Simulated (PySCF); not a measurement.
# C7H11NOSi (SMILES CCC1=CC(NC=O)=C[SiH2]1): what the fields show

Input

```
{"job": {"kind": "nmr", "xc": "PBE0", "basis": "pcSseg-1"}, "charge": 0, "multiplicity": 1}
C     -2.621069     0.842906     0.890190
C     -2.124876     0.736616    -0.547190
C     -0.714382     0.268382    -0.695176
C      0.117364    -0.050881     0.305584
C      1.454047    -0.484102    -0.093125
N      2.417785    -0.846061     0.851975
C      2.330109    -0.867841     2.204592
O      1.382980    -0.576044     2.886614
C      1.710994    -0.516924    -1.415183
Si     0.184383     0.032993    -2.349622
H     -2.574289    -0.124879     1.383334
H     -2.013943     1.547350     1.453346
H     -3.652912     1.187987     0.904368
H     -2.772009     0.051836    -1.105545
H     -2.213288     1.712905    -1.035614
H     -0.124505    -0.011253     1.353538
H      3.300072    -1.127483     0.445174
H      3.289395    -1.206101     2.646951
H      2.667225    -0.822914    -1.806163
H      0.357738     1.282441    -3.092948
H     -0.409739    -1.011989    -3.185572
```

Launched as:

```sh
OMP_NUM_THREADS=1 python probes_run.py task.json out
```

Geometry: GFN2-xTB.

Method: PBE0/pcSseg-1, SCF density, gas phase, non-relativistic (PySCF).

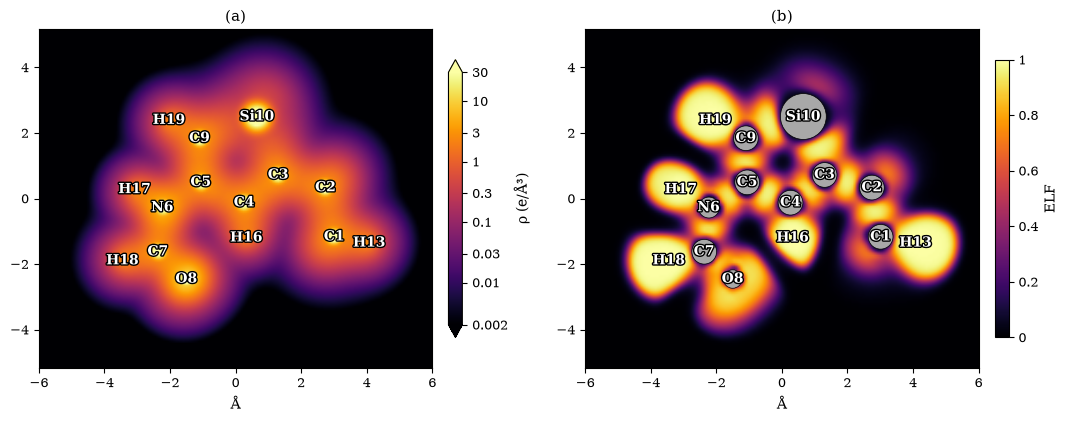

Figure 1. (a) electron density; (b) ELF on the plane of atoms C3, C4 and C5. Grey discs cover the atomic cores in the ELF map.

### What do the fields say about this system?

The plane passes through C, N, O, Si and H nuclei.
C–O (1.20 Å): ρ at the midpoint is about 3.3 e/Å³; the ELF peaks at about 0.85 between the atoms; a multiple bond.
C–C (1.34 Å): ρ is about 2.3 e/Å³ halfway; the ELF peaks at about 0.90 between the atoms: a multiple bond.
C–N (1.36 Å): ρ at the midpoint is about 2.3 e/Å³; the ELF peaks at about 0.90 between the atoms; a covalent bond.
C–Si (1.87 Å): the density is about 0.93 e/Å³ at the midpoint; the ELF peaks at about 0.95 between the atoms (a shared electron pair).
N–H (1.01 Å): ρ is about 2.9 e/Å³ halfway; the ELF climbs to about 1 towards the hydrogen, as it does in any bond to H: a covalent bond by its length.
The ELF also peaks beside O8, away from the bonds: lone-pair regions.

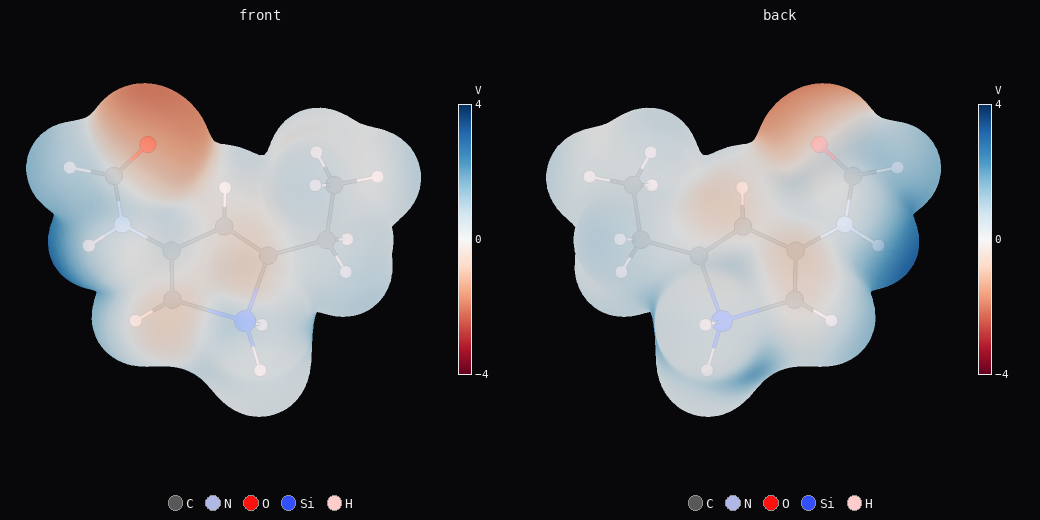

Figure 2. The molecular electrostatic potential painted on the density surface at 0.004 e/bohr³, seen from the front and from behind; the colour scale runs from red (negative) to blue (positive).

### Where is the surface potential most negative and most positive?

The most negative region (about −2.0 V) lies over O8, the most positive (about +3.0 V) over H17. O8 is a likely acceptor of a hydrogen bond.

### How polar is the molecule by this calculation?

Its dipole moment is 2.66 D.

The PBE0/pcSseg-1 NMR shielding run behind this (21 atoms in its input) took 2.1 min of wall time on one thread of Arm Neoverse N1, with a peak memory of 1.1 GiB. The host was shared with other jobs, which can slow a run.
